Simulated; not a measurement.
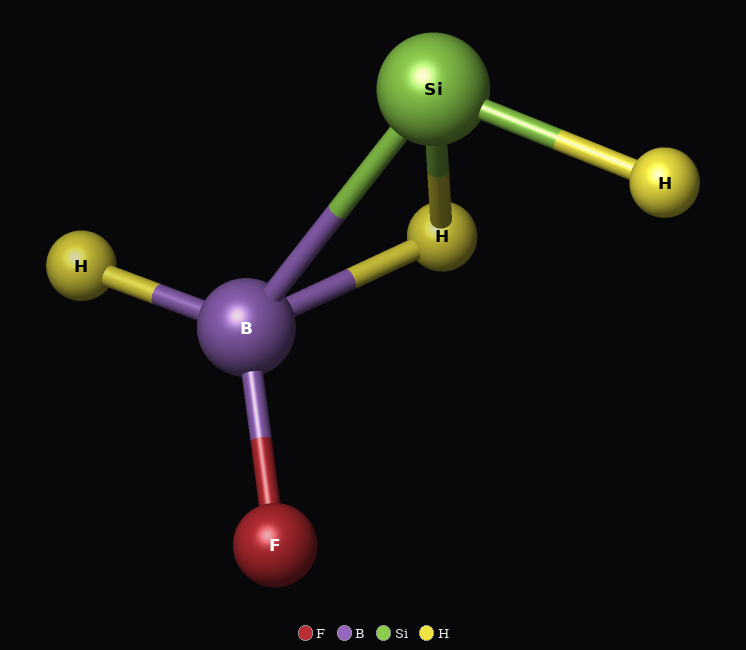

State: neutral, doublet. The computed structure is the end point of a PBE-D4/def2-SVP optimisation. No frequency run is at hand to confirm it as a minimum. Method: UKS PBE-D4/def2-SVP.

Question: Estimate the dipole moment.

Answer: 1.21 D.

Question: What is the ⟨S²⟩ of the determinant?

Answer: 0.754.

Time and hardware: the run behind this (6 atoms in its input) took 22 s on 2 threads of Arm Neoverse V2. The host was shared, so the time is rough. The program was a development build.
